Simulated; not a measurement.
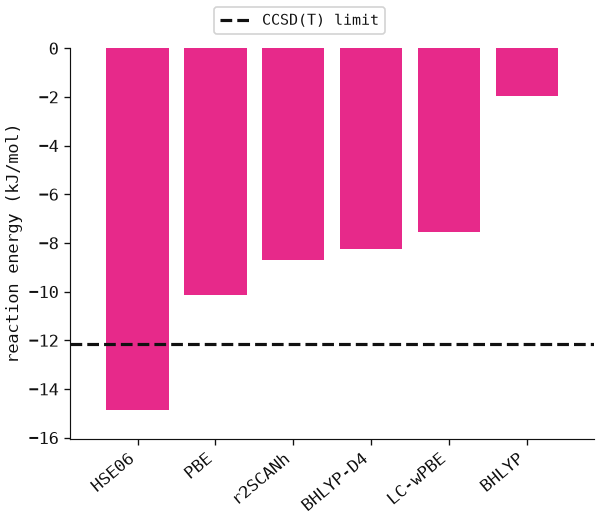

Electronic reaction energy of AsH₃O₂ (O[AsH]O) + SiH₄ ([SiH4]) → SiAsH₅O (O[AsH][SiH3]) + H₂O (O) (SMILES in brackets) at several levels (functionals in def2-TZVPP unless a basis is named), isolated molecules at PBE0-D4 triple-zeta geometries, minima by their frequencies, no zero-point or thermal terms. The line is frozen-core CCSD(T) at the basis limit (MP2 extrapolated from triple and quadruple zeta, plus CCSD(T) less MP2 in a smaller set). No dispersion term is added to HSE06, PBE, r2SCANh, LC-wPBE and BHLYP. The limit lies 5.5 kJ/mol from CCSD(T)/def2-TZVPP, so the line itself is uncertain by a part of that.

Question: What range do the values span, the line included?

Answer: From −14.9 kJ/mol (HSE06) to −2.0 kJ/mol (BHLYP).

Question: Give the values.

Answer:
```
        level  kJ/mol  less CCSD(T) limit
        HSE06   −14.9                −2.7
          PBE   −10.1                 2.0
      r2SCANh    −8.7                 3.4
     BHLYP-D4    −8.3                 3.9
      LC-wPBE    −7.5                 4.6
        BHLYP    −2.0                10.2
CCSD(T) limit   −12.2                 0.0
```

Note: no scalar relativity up to krypton; outer-core shells are correlated without core-valence functions, which makes the correlated values less sure.
